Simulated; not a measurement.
## Two runs on C₄H₆MoO₄S₄

System: C₄H₆MoO₄S₄ (cis-MoO2(S2COMe)2), charge +1, multiplicity 2.
Method of run A: UKS PBE0-D4/def2-TZVP.

The geometry comes from this level: PBE-D4/def2-SVP. Text and figures count atoms from 1; the logs count them from 0 in places.

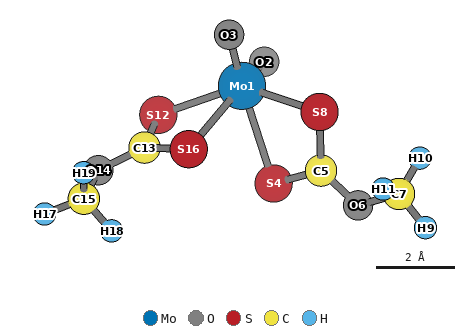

Fig. 1: The input geometry (ball-and-stick view, seen at a tilt; atoms are numbered from 1 in the order of the input). Sticks mark near contacts.

Input, run A:
```yaml
crystal:
  periodic: [false, false, false]
  atoms:
    - {symbol: Mo, position_ang: [0.606927, -0.295593, 2.003671]}
    - {symbol: O, position_ang: [-0.151557, -0.600961, 3.495583]}
    - {symbol: O, position_ang: [2.221688, 0.153943, 2.315922]}
    - {symbol: S, position_ang: [-1.795275, -0.262626, 0.714256]}
    - {symbol: C, position_ang: [-1.522312, 1.400794, 0.697674]}
    - {symbol: O, position_ang: [-2.439910, 2.208316, 0.183275]}
    - {symbol: C, position_ang: [-2.219426, 3.627503, 0.192485]}
    - {symbol: S, position_ang: [-0.025706, 2.016675, 1.340076]}
    - {symbol: H, position_ang: [-3.129673, 4.075214, -0.243250]}
    - {symbol: H, position_ang: [-2.069939, 3.990684, 1.229965]}
    - {symbol: H, position_ang: [-1.332292, 3.888413, -0.420164]}
    - {symbol: S, position_ang: [0.629908, -2.666468, 1.321223]}
    - {symbol: C, position_ang: [1.140196, -2.204729, -0.275334]}
    - {symbol: O, position_ang: [1.369954, -3.219203, -1.098290]}
    - {symbol: C, position_ang: [1.780662, -2.930772, -2.443956]}
    - {symbol: S, position_ang: [1.287731, -0.573433, -0.673448]}
    - {symbol: H, position_ang: [1.906394, -3.912090, -2.934058]}
    - {symbol: H, position_ang: [1.007036, -2.328730, -2.963125]}
    - {symbol: H, position_ang: [2.735605, -2.366927, -2.442485]}
basis:
  gaussian: {orbitals: def2-TZVP, fitting: {mean_field: def2-universal-jkfit}}
total_charge: 1
magnetization: {spin_polarized: true, initial_magnetization: 1}
hamiltonian: {xc: pbe0, dispersion: d4}
scf: {omitted_lower_state_checks: [starts]}
output: {orbitals: {seedname: orbitals}}
```

Command:
```bash
dft run in.yaml --threads 2 --pin off --events-out ev --progress --plain --max-ram 32768MiB --backend cuda --devices 0, --max-vram 18GiB
```

Hardware: 2 CPU threads, shared host.

Output (run A):
```
Functional definition: PBE0
  parameter a = 0.25
  parameter kappa = 0.804
  parameter beta = 0.06672455060314922
  exchange = (1 - a)*pbe_x(kappa = kappa, mu = beta*pi^2/3) + a*exact_x
  correlation = pbe_c(beta = beta)
these checks for a lower state are left out or cut short: starts
1483 factors; integrals over basis functions are off by at most 1.2e0 eV
mean field evaluation 1: about -57578.1538 eV, gradient 8.4e1 eV
mean field evaluation 2: about -57259.6548 eV, gradient 2.6e2 eV
mean field evaluation 4: about -57599.8889 eV, gradient 3.2e1 eV
mean field evaluation 8: about -57604.0943 eV, gradient 2.4e0 eV
mean field evaluation 16: about -57604.1184 eV, gradient 5.4e-2 eV
mean field evaluation 32: about -57604.1218 eV, gradient 8.7e-6 eV
mean field -57604.12184007 eV, -2116.9124321465 hartree, gradient 8.7e-6 eV, S^2 0.765351; 0 other end points of the search recorded, 0 dependent functions left out
reference -57604.12188993 eV, -2116.9124339787 hartree; 70, 69 occupied and 402, 403 virtual orbitals, 1483 factors
Total energy: -57604.90539533 eV, -2116.9412272711 hartree
Checks for a lower state left out: starts
```

Run B used a changed input.

The two runs side by side:

| quantity | run A | run B |
| --- | --- | --- |
| outcome | converged | converged |
| total energy (hartree) | −2116.941227 | −2117.320249 |
| HOMO (eV) | −11.59 | −0.07 |
| LUMO (eV) | −10.24 | 1.93 |
| ⟨S²⟩ | 0.765 | 0.756 |
| basis functions | 472 | 472 |
| wall time (shared host) | 13 s | 8 s |

What was changed in the input?

The change (lines with − go, lines with + come):
```diff
-total_charge: 1
+total_charge: -1
```

The total energies belong to different systems, so their difference says nothing on which is more stable or more accurate. The HOMO goes from −11.59 to −0.07 eV. The LUMO goes from −10.24 to 1.93 eV.

Output (run B):
```
Functional definition: PBE0
  parameter a = 0.25
  parameter kappa = 0.804
  parameter beta = 0.06672455060314922
  exchange = (1 - a)*pbe_x(kappa = kappa, mu = beta*pi^2/3) + a*exact_x
  correlation = pbe_c(beta = beta)
these checks for a lower state are left out or cut short: starts
1483 factors; integrals over basis functions are off by at most 1.2e0 eV
mean field evaluation 1: about -57598.2597 eV, gradient 6.6e1 eV
mean field evaluation 2: about -57324.7759 eV, gradient 2.4e2 eV
mean field evaluation 4: about -57611.3642 eV, gradient 2.4e1 eV
mean field evaluation 8: about -57614.1187 eV, gradient 1.6e0 eV
mean field evaluation 16: about -57614.1363 eV, gradient 1.2e-1 eV
mean field evaluation 32: about -57614.3721 eV, gradient 2.3e-5 eV
mean field -57614.37213232 eV, -2117.2891234385 hartree, gradient 5.5e-6 eV, S^2 0.755799; 0 other end points of the search recorded, 0 dependent functions left out
reference -57614.37219432 eV, -2117.2891257172 hartree; 71, 70 occupied and 401, 402 virtual orbitals, 1483 factors
Total energy: -57615.21910486 eV, -2117.3202491054 hartree
Checks for a lower state left out: starts
```

Hardware for the timed runs behind this: one NVIDIA H100 GPU, with 2 threads of AMD EPYC 7R13. The machines and some GPUs were shared with other jobs. The program was a development build.
